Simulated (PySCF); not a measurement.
Single-point calculation, with input and output: GeH2Cl (charge −1)

- system: GeH2Cl, charge −1
- method: CCSDTQ/STO-3G, RHF (PySCF 2.14.0)

A bond length was changed on purpose from its optimised value.

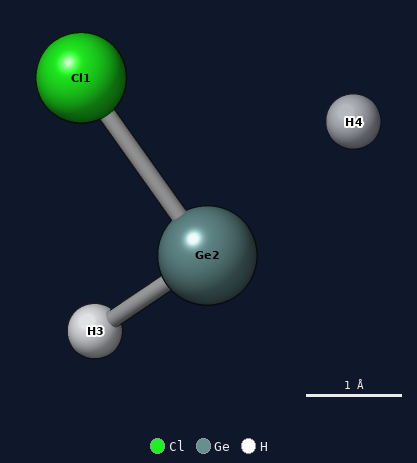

The input geometry (ball-and-stick view, seen at a tilt; atoms are numbered from 1 in the order of the input). Sticks mark near contacts. Bond lengths as drawn: Cl–Ge 2.32 Å and Ge–H 1.76 Å.

**Input file (run.py)**
```python
from pyscf import gto, scf, cc

molecule = gto.Mole()
molecule.atom = [
    ('Cl', (-3.175962, -0.617561, 0.099817)),
    ('Ge', (-1.573682, -1.813891, -1.078443)),
    ('H', (-1.458062, -0.623231, -2.363503)),
    ('H', (1.377880, 0.032810, 0.598330)),
]
molecule.basis = 'sto-3g'
molecule.charge = -1
molecule.max_memory = 1860
molecule.spin = 0
molecule.verbose = 4
molecule.build()

mf = scf.RHF(molecule)
mf.conv_tol = 1e-10
mf.kernel()
if not mf.converged:
    mf = mf.newton().run(mf.mo_coeff, mf.mo_occ)

mycc = cc.CCSDTQ(mf, frozen=14)
mycc.kernel()
energy = mycc.e_tot
print('E = %.10f Eh' % energy)
```

Machine: 1 thread of Arm Neoverse V1, 24 GiB of memory available, shared host.

Launched with:
```bash
OMP_NUM_THREADS=1 python run.py
```

**Output**
```
PySCF version 2.14.0

[INPUT] num. atoms = 4
[INPUT] num. electrons = 52
[INPUT] charge = -1
[INPUT] spin (= nelec alpha-beta = 2S) = 0
[INPUT] symmetry False subgroup None
[INPUT] Mole.unit = angstrom
[INPUT] Symbol           X                Y                Z      unit          X                Y                Z       unit  Magmom
[INPUT]  1 Cl    -3.175962000000  -0.617561000000   0.099817000000 AA   -6.001698362026  -1.167021155213   0.188626792576 Bohr   0.0
[INPUT]  2 Ge    -1.573682000000  -1.813891000000  -1.078443000000 AA   -2.973827987158  -3.427757209813  -2.037961910954 Bohr   0.0
[INPUT]  3 H     -1.458062000000  -0.623231000000  -2.363503000000 AA   -2.755337852636  -1.177735902339  -4.466373364588 Bohr   0.0
[INPUT]  4 H      1.377880000000   0.032810000000   0.598330000000 AA    2.603815832516   0.062001914147   1.130679832111 Bohr   0.0

nuclear repulsion = 143.126404384858
number of shells = 15
number of NR pGTOs = 87
number of NR cGTOs = 29
basis = sto-3g
ecp = {}

******** <class 'pyscf.scf.hf.RHF'> ********
method = RHF
initial guess = minao
damping factor = 0
level_shift factor = 0
DIIS = <class 'pyscf.scf.diis.CDIIS'>
diis_start_cycle = 1
diis_space = 8
diis_damp = 0
SCF conv_tol = 1e-10
SCF conv_tol_grad = None
SCF max_cycles = 50
direct_scf = True
direct_scf_tol = 1e-13
Set gradient conv threshold to 1e-05
Initial guess from minao.
init E= -2503.75883226599
  HOMO = -0.260733822425771  LUMO = -0.204309963398819  gap/eV = 1.53537
cycle= 1 E= -2506.53795295725  delta_E= -2.78  |g|= 0.484  |ddm|= 2.59
  HOMO = 0.219513220387035  LUMO = 0.400408530057786  gap/eV = 4.92241
cycle= 2 E= -2507.01213005577  delta_E= -0.474  |g|= 0.273  |ddm|= 3.06
  HOMO = 0.127777909290462  LUMO = 0.275996201992393  gap/eV = 4.03323
cycle= 3 E= -2507.0729953019  delta_E= -0.0609  |g|= 0.115  |ddm|= 0.613
  HOMO = 0.191704038302334  LUMO = 0.289972622864524  gap/eV = 2.67402
cycle= 4 E= -2507.1098978182  delta_E= -0.0369  |g|= 0.042  |ddm|= 0.746
  HOMO = 0.124139504857912  LUMO = 0.320596452353883  gap/eV = 5.34587
cycle= 5 E= -2507.1130192144  delta_E= -0.00312  |g|= 0.0188  |ddm|= 0.204
  HOMO = 0.135335143583237  LUMO = 0.315714713393345  gap/eV = 4.90838
cycle= 6 E= -2507.11314102168  delta_E= -0.000122  |g|= 0.0139  |ddm|= 0.0326
  HOMO = 0.139019493918519  LUMO = 0.314546474506071  gap/eV = 4.77633
cycle= 7 E= -2507.11320898307  delta_E= -6.8e-05  |g|= 0.0111  |ddm|= 0.0154
  HOMO = 0.139841599796028  LUMO = 0.314740903971064  gap/eV = 4.75925
cycle= 8 E= -2507.11325620218  delta_E= -4.72e-05  |g|= 0.00888  |ddm|= 0.0089
  HOMO = 0.146355446384149  LUMO = 0.313359662602504  gap/eV = 4.54442
cycle= 9 E= -2507.11333366216  delta_E= -7.75e-05  |g|= 0.00137  |ddm|= 0.0261
  HOMO = 0.14654719985832  LUMO = 0.313570746852197  gap/eV = 4.54494
cycle= 10 E= -2507.11333593031  delta_E= -2.27e-06  |g|= 0.000205  |ddm|= 0.00526
  HOMO = 0.146754802603289  LUMO = 0.313518658541519  gap/eV = 4.53788
cycle= 11 E= -2507.11333596954  delta_E= -3.92e-08  |g|= 2.59e-05  |ddm|= 0.000623
  HOMO = 0.146761125925891  LUMO = 0.313515250658772  gap/eV = 4.53761
cycle= 12 E= -2507.11333597041  delta_E= -8.75e-10  |g|= 6.11e-06  |ddm|= 9.86e-05
  HOMO = 0.146765738785464  LUMO = 0.313513829668679  gap/eV = 4.53745
cycle= 13 E= -2507.11333597045  delta_E= -4.37e-11  |g|= 1.03e-06  |ddm|= 2.35e-05
  HOMO = 0.146765906431141  LUMO = 0.313513862626377  gap/eV = 4.53744
Extra cycle  E= -2507.11333597046  delta_E= -9.09e-13  |g|= 5.09e-07  |ddm|= 3.03e-06
converged SCF energy = -2507.11333597046

******** <class 'pyscf.cc.rccsdtq.RCCSDTQ'> ********
RCCSDTQ nocc = 12, nmo = 15
Allocating only the i<=j<=k<=l part of the T4 amplitude in memory
frozen orbitals 14
max_cycle = 50
conv_tol = 1e-07
conv_tol_normt = 1e-06
diis with the T4 amplitude
diis_space = 6
diis_start_cycle = 0
diis_start_energy_diff = 1e+09
einsum_backend: numpy
_make_eris_incore_RCCSDTQ
blksize  4
Approximate memory usage estimate
    T4 memory                 864 KB
    R4 memory                 864 KB
    Symmetrized T4 memory     115 KB
    ERIs memory               396 KB
    T1-ERIs memory            396 KB
    Intermediates memory      182 KB
    Block workspace           324 KB
    T4 einsum buffer          324 KB
Init t2, MP2 energy = -2507.218032460932  E_corr(MP2) -0.104696490476
Init E_corr(RCCSDTQ) = -0.10469649047616
cycle =  1  E_corr(RCCSDTQ) = -0.039352788607  dE =  6.534370186940e-02  norm(d tamps) = 6.02574985e-01
cycle =  2  E_corr(RCCSDTQ) = -0.220550510904  dE = -1.811977222969e-01  norm(d tamps) = 1.08546816e+00
cycle =  3  E_corr(RCCSDTQ) = -0.116036799107  dE =  1.045137117963e-01  norm(d tamps) = 2.36869272e+00
cycle =  4  E_corr(RCCSDTQ) = -0.102997271322  dE =  1.303952778531e-02  norm(d tamps) = 4.07560550e-01
cycle =  5  E_corr(RCCSDTQ) = -0.143973718545  dE = -4.097644722261e-02  norm(d tamps) = 4.67091239e-01
cycle =  6  E_corr(RCCSDTQ) = -0.172407445435  dE = -2.843372689069e-02  norm(d tamps) = 2.60371274e-01
cycle =  7  E_corr(RCCSDTQ) = -0.162641733347  dE =  9.765712088171e-03  norm(d tamps) = 9.07405316e-02
cycle =  8  E_corr(RCCSDTQ) = -0.177297760394  dE = -1.465602704693e-02  norm(d tamps) = 9.43972016e-02
cycle =  9  E_corr(RCCSDTQ) = -0.173724587450  dE =  3.573172943876e-03  norm(d tamps) = 4.39665299e-02
cycle = 10  E_corr(RCCSDTQ) = -0.173940787151  dE = -2.161997007241e-04  norm(d tamps) = 4.12117333e-03
cycle = 11  E_corr(RCCSDTQ) = -0.174052647017  dE = -1.118598656723e-04  norm(d tamps) = 1.22706657e-03
cycle = 12  E_corr(RCCSDTQ) = -0.174050344206  dE =  2.302811101418e-06  norm(d tamps) = 7.07607058e-04
cycle = 13  E_corr(RCCSDTQ) = -0.174046324303  dE =  4.019902627161e-06  norm(d tamps) = 2.02246764e-04
cycle = 14  E_corr(RCCSDTQ) = -0.174042072391  dE =  4.251911623954e-06  norm(d tamps) = 7.59721474e-05
cycle = 15  E_corr(RCCSDTQ) = -0.174041334878  dE =  7.375134433163e-07  norm(d tamps) = 4.39776934e-05
cycle = 16  E_corr(RCCSDTQ) = -0.174041170957  dE =  1.639212234839e-07  norm(d tamps) = 1.84246143e-05
cycle = 17  E_corr(RCCSDTQ) = -0.174040634456  dE =  5.365008123315e-07  norm(d tamps) = 1.16322104e-05
cycle = 18  E_corr(RCCSDTQ) = -0.174040536580  dE =  9.787572435860e-08  norm(d tamps) = 4.81202860e-06
cycle = 19  E_corr(RCCSDTQ) = -0.174040690562  dE = -1.539816640306e-07  norm(d tamps) = 2.88769862e-06
cycle = 20  E_corr(RCCSDTQ) = -0.174040567591  dE =  1.229709336581e-07  norm(d tamps) = 2.28777498e-06
cycle = 21  E_corr(RCCSDTQ) = -0.174040586792  dE = -1.920119815924e-08  norm(d tamps) = 8.33533737e-07
```

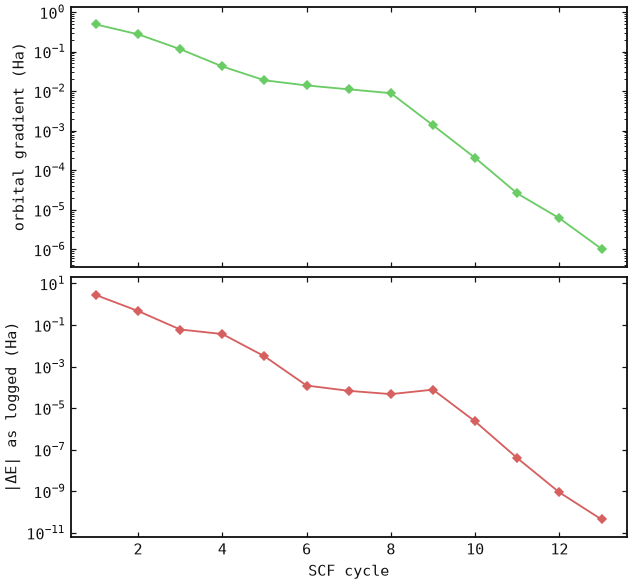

Convergence of the self-consistent field: orbital gradient and size of the energy change against the SCF cycle. The residual falls at every step.

```
RCCSDTQ converged
E(RCCSDTQ) = -2507.287376557248   E_corr = -0.1740405867919818
E_corr(same-spin) = -0.00160786009318768
E_corr(oppo-spin) = -0.172432726698794
E = -2507.2873765572 Eh
```

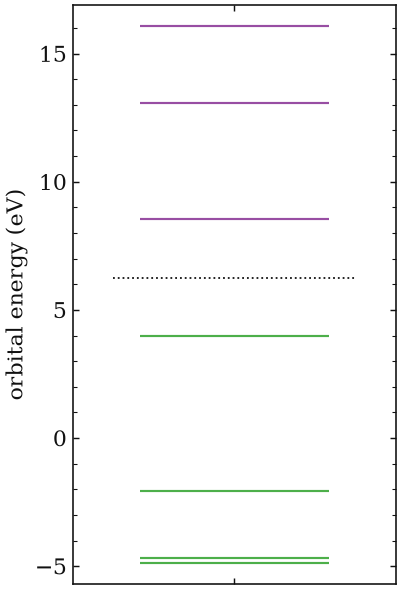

Orbital energies near the frontier (SCF reference); the dotted line parts filled from empty levels, and levels within 0.02 eV of each other stand side by side. Highest filled 3.99 eV, lowest empty 8.53 eV, 4.54 eV apart.

**Key numbers**

```tsv
quantity	value
outcome	converged
total energy	−2507.287377 hartree
SCF energy	−2507.113336 hartree
correlation energy	−0.174041 hartree
basis functions	29
T1 diagnostic	0.123
HOMO of the SCF reference	3.99 eV
LUMO of the SCF reference	8.53 eV
wall time	21 s
peak memory	0.14 GiB
```

The record of the run, not the program, notes: dipole of an ion depends on the origin; large T1 diagnostic.
